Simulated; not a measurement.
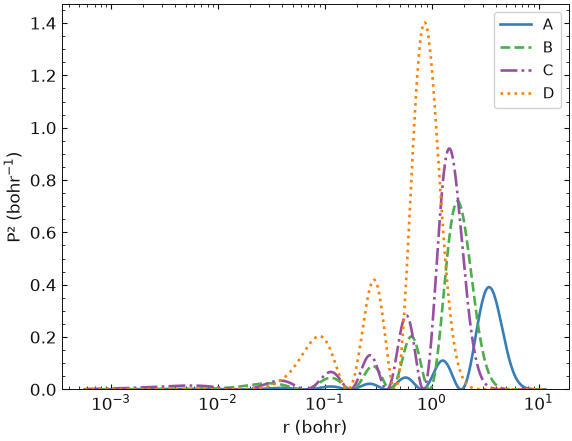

System: Ac²⁺ (Z = 89, 87 electrons), configuration [Rn] 7s1 (high spin). Theory: scalar-relativistic Kohn-Sham, exchange-only LDA, spin-polarised, spherical densities, finite nucleus (computed with the in-house radial solver).

```
Z 89
configuration [Rn] 7s1 6d0 7p0
relativity scalar-relativistic
functional lda,
spin polarised
nucleus finite rms 5.6697 fm
c 137.035999084
```

The plot shows the radial probability densities P² of 7s up, 6p up, 5d up and 6s up.

Which curve belongs to which orbital?

Answer. A is 7s up; B is 6p up; C is 6s up; D is 5d up. 5d up: outer maximum at 0.858 bohr, ⟨r⟩ = 0.962 bohr, 2 nodes, eigenvalue −92.7 eV; 6s up: outer maximum at 1.46 bohr, ⟨r⟩ = 1.59 bohr, 5 nodes, eigenvalue −53.3 eV; 6p up: outer maximum at 1.74 bohr, ⟨r⟩ = 1.96 bohr, 4 nodes, eigenvalue −32.7 eV; 7s up: outer maximum at 3.44 bohr, ⟨r⟩ = 3.73 bohr, 6 nodes, eigenvalue −14.5 eV.

The run behind this took 9.5 s of wall time on one thread (processor not recorded).
